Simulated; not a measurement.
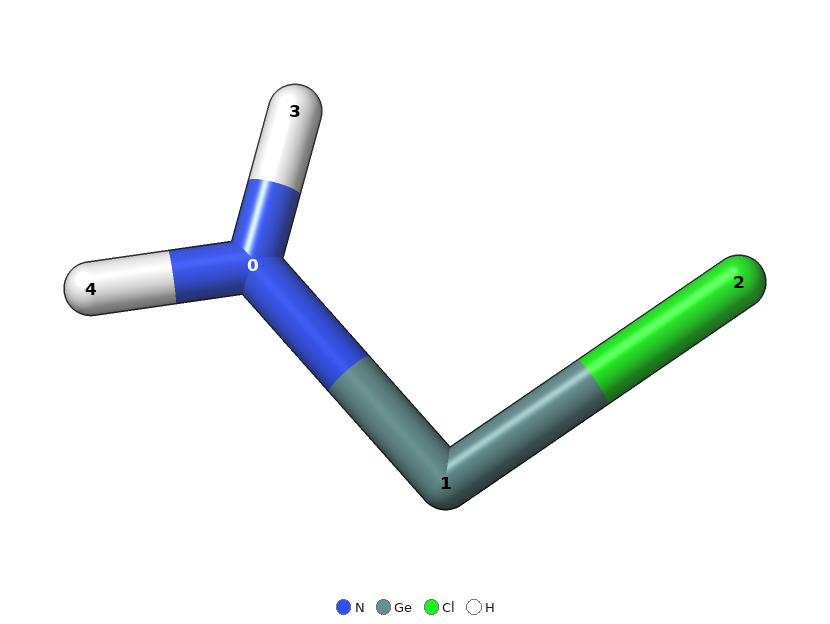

The structure as it stands in the input. Atoms are numbered from 0, in the order of the input.

The calculation was set up as follows.

```yaml
crystal:
  periodic: [false, false, false]
  atoms:
    - {symbol: N, position_ang: [-0.493534, 0.232029, -0.426306]}
    - {symbol: Ge, position_ang: [-0.110574, -1.170914, 0.652377]}
    - {symbol: Cl, position_ang: [1.890921, -0.449756, 1.248701]}
    - {symbol: H, position_ang: [0.128420, 1.009775, -0.588818]}
    - {symbol: H, position_ang: [-1.365334, 0.305266, -0.927454]}
basis:
  gaussian: {orbitals: "6-31G*"}
hamiltonian: {xc: {name: r2SCAN}}
md: {timestep: 0.5 fs, n_steps: 50, ensemble: nvt_nose_hoover, temperature: 1000, initial_velocities: maxwell_boltzmann, seed: 475}
```

It was started with:

```sh
dft run in.yaml --threads 4 --pin off --events-out ev --progress --plain --max-ram 10444MiB
```

Result (its end):

```
mean field -70554.63902395 eV, -2592.8351604780 hartree, gradient 2.6e-5 eV, S^2 0.000000; 1 other end points of the search recorded, 0 dependent functions left out
the calculation of the forces begins
reference -70554.63903228 eV, -2592.8351607844 hartree; 29, 29 occupied and 44, 44 virtual orbitals, 854 factors
md step    50: t =    25.00 fs  T =   463.4 K  F+E_penalty+E_count = -70554.63902395 eV  E_kin = 0.179699 eV  conserved = -70554.46405223 eV  (29 SCF iters)
Total energy: -70554.63903228 eV, -2592.8351607844 hartree
Atom 0 at    -0.329444     0.336468    -0.388861 Å, force    -2.104912    -1.447953    -0.137821 eV/Å
Atom 1 at    -0.117854    -1.214729     0.673522 Å, force    -0.500765     1.385464    -1.023463 eV/Å
Atom 2 at     1.828290    -0.406048     1.191301 Å, force     1.166656    -0.160880     0.622688 eV/Å
Atom 3 at     0.412068     0.975585    -0.604784 Å, force     0.409270     0.370315     0.001174 eV/Å
Atom 4 at    -1.201953     0.508088    -0.936688 Å, force     1.029751    -0.146947     0.537422 eV/Å
Dipole moment:    -0.448264     0.069205    -0.345795 e Å
```

The run converged.

Time and hardware: the calculation behind this (5 atoms in its input) took 40 s of wall time on 4 threads of AMD EPYC 7R43. The host was shared, and the program was a development build.
